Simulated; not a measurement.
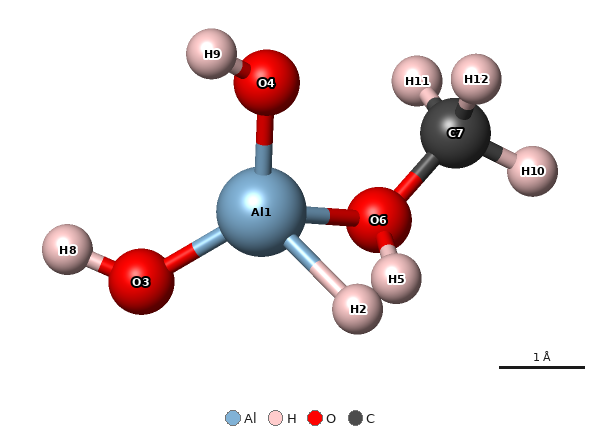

**Figure 1.** The structure as given in the input (ball-and-stick view, seen at a tilt; atoms are numbered from 1 in the order of the input). Sticks mark near contacts.

## Two runs on CH₇AlO₃

System: CH₇AlO₃.
Method of run 1: RKS r2SCAN0-D4/def2-TZVPP.

The geometry comes from this level: PBE0-D4/def2-TZVP. Text and figures count atoms from 1; the logs count them from 0 in places.

Input file, run 1:
```yaml
crystal:
  periodic: [false, false, false]
  atoms:
    - {symbol: Al, position_ang: [-0.691743, -0.509989, 0.551723]}
    - {symbol: H, position_ang: [0.086037, 0.225308, 1.956115]}
    - {symbol: O, position_ang: [-1.044396, -2.124803, 0.917703]}
    - {symbol: O, position_ang: [-1.736774, 0.562122, -0.253648]}
    - {symbol: H, position_ang: [0.797974, 0.255047, 1.174823]}
    - {symbol: O, position_ang: [1.008332, -0.132837, 0.023297]}
    - {symbol: C, position_ang: [1.426373, 0.780227, -0.978690]}
    - {symbol: H, position_ang: [-1.778879, -2.618636, 0.562999]}
    - {symbol: H, position_ang: [-2.689412, 0.534444, -0.212968]}
    - {symbol: H, position_ang: [2.464244, 1.063189, -0.795083]}
    - {symbol: H, position_ang: [1.362686, 0.292645, -1.953105]}
    - {symbol: H, position_ang: [0.795556, 1.673182, -0.993168]}
basis:
  gaussian: {orbitals: def2-TZVPP}
hamiltonian: {xc: {name: r2SCAN0}, dispersion: d4}
```

Command:
```bash
dft run in.yaml --threads 8 --pin off --events-out ev --progress --plain --max-ram 19148MiB
```

Hardware: 8 threads of Intel Xeon @ 2.50GHz, 31 GiB of memory available, shared host.

Output (run 1):
```
Functional definition: r2SCAN0
  parameter a = 0.25
  parameter k0 = 0.174
  parameter k1 = 0.065
  parameter a1 = 4.9479
  exchange = (1 - a)*r2scan_x(k0 = k0, k1 = k1, a1 = a1) + a*exact_x
  correlation = r2scan_c
1346 factors; their error is unknown
mean field evaluation 1: about -13877.5469 eV, gradient 8.7e1 eV
mean field evaluation 2: about -13862.4031 eV, gradient 1.3e2 eV
mean field evaluation 4: about -13889.8147 eV, gradient 4.1e0 eV
mean field evaluation 8: about -13889.8632 eV, gradient 4.8e-1 eV
mean field evaluation 16: about -13889.8634 eV, gradient 1.4e-5 eV
mean field -13889.86343564 eV, -510.4430663723 hartree, gradient 1.4e-5 eV, S^2 0.000000; 0 other end points of the search recorded, 0 dependent functions left out
reference -13889.86344699 eV, -510.4430667893 hartree; 25, 25 occupied and 239, 239 virtual orbitals, 1346 factors
Total energy: -13889.92384276 eV, -510.4452862931 hartree
```

The input of run 2 differs as follows (lines with − go, lines with + come):
```diff
-    - {symbol: Al, position_ang: [-0.691743, -0.509989, 0.551723]}
-    - {symbol: H, position_ang: [0.086037, 0.225308, 1.956115]}
-    - {symbol: O, position_ang: [-1.044396, -2.124803, 0.917703]}
-    - {symbol: O, position_ang: [-1.736774, 0.562122, -0.253648]}
-    - {symbol: H, position_ang: [0.797974, 0.255047, 1.174823]}
-    - {symbol: O, position_ang: [1.008332, -0.132837, 0.023297]}
-    - {symbol: C, position_ang: [1.426373, 0.780227, -0.978690]}
-    - {symbol: H, position_ang: [-1.778879, -2.618636, 0.562999]}
-    - {symbol: H, position_ang: [-2.689412, 0.534444, -0.212968]}
-    - {symbol: H, position_ang: [2.464244, 1.063189, -0.795083]}
-    - {symbol: H, position_ang: [1.362686, 0.292645, -1.953105]}
-    - {symbol: H, position_ang: [0.795556, 1.673182, -0.993168]}
+    - {symbol: Al, position_ang: [-0.812949, -0.407650, 0.894431]}
+    - {symbol: H, position_ang: [-0.431997, -0.751523, 2.392057]}
+    - {symbol: O, position_ang: [-0.829479, -1.728234, -0.203876]}
+    - {symbol: O, position_ang: [-1.859550, 0.933821, 0.552484]}
+    - {symbol: H, position_ang: [0.194541, 1.451837, -0.112339]}
+    - {symbol: O, position_ang: [0.672372, 0.662760, 0.181893]}
+    - {symbol: C, position_ang: [1.589862, 0.190322, -0.810600]}
+    - {symbol: H, position_ang: [-1.459505, -1.772329, -0.920102]}
+    - {symbol: H, position_ang: [-2.532315, 1.241424, 1.155015]}
+    - {symbol: H, position_ang: [2.343468, 0.955691, -0.998246]}
+    - {symbol: H, position_ang: [2.060958, -0.700424, -0.402693]}
+    - {symbol: H, position_ang: [1.064595, -0.075794, -1.728024]}
```

What does this change do to the results?

With the same method and basis, run 2 lies 18.5 kcal/mol lower.

Output (run 2):
```
Functional definition: r2SCAN0
  parameter a = 0.25
  parameter k0 = 0.174
  parameter k1 = 0.065
  parameter a1 = 4.9479
  exchange = (1 - a)*r2scan_x(k0 = k0, k1 = k1, a1 = a1) + a*exact_x
  correlation = r2scan_c
1346 factors; their error is unknown
mean field evaluation 1: about -13879.1066 eV, gradient 8.4e1 eV
mean field evaluation 2: about -13866.0985 eV, gradient 1.2e2 eV
mean field evaluation 4: about -13890.6112 eV, gradient 4.4e0 eV
mean field evaluation 8: about -13890.6633 eV, gradient 4.2e-1 eV
mean field evaluation 16: about -13890.6635 eV, gradient 1.8e-5 eV
mean field -13890.66348698 eV, -510.4724677168 hartree, gradient 1.8e-5 eV, S^2 0.000000; 0 other end points of the search recorded, 0 dependent functions left out
reference -13890.66349835 eV, -510.4724681346 hartree; 25, 25 occupied and 239, 239 virtual orbitals, 1346 factors
Total energy: -13890.72442032 eV, -510.4747069757 hartree
```

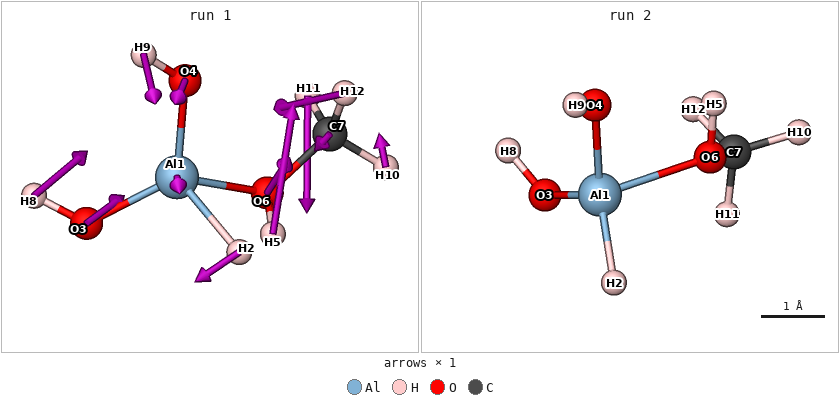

**Figure 2.** The two input geometries at one scale (ball-and-stick view, seen at a tilt). The pink arrows on the first give the shifts of the atoms after the best rigid fit, at true length. The largest move after the best rigid fit is that of H5, 2.13 Å. By element the largest moves are H 2.13 Å, O 1.05 Å, C 0.45 Å, Al 0.44 Å. Among the contacts that change: H5–O6 1.233 → 0.968 Å, Al1–H2 1.766 → 1.583 Å, Al1–O6 1.820 → 1.965 Å, Al1–O4 1.700 → 1.735 Å.

The two runs side by side:

```tsv
quantity	run 1	run 2
outcome	converged	converged
total energy (hartree)	−510.445286	−510.474707
basis functions	264	264
wall time (shared host)	2.5 s	2.4 s
```
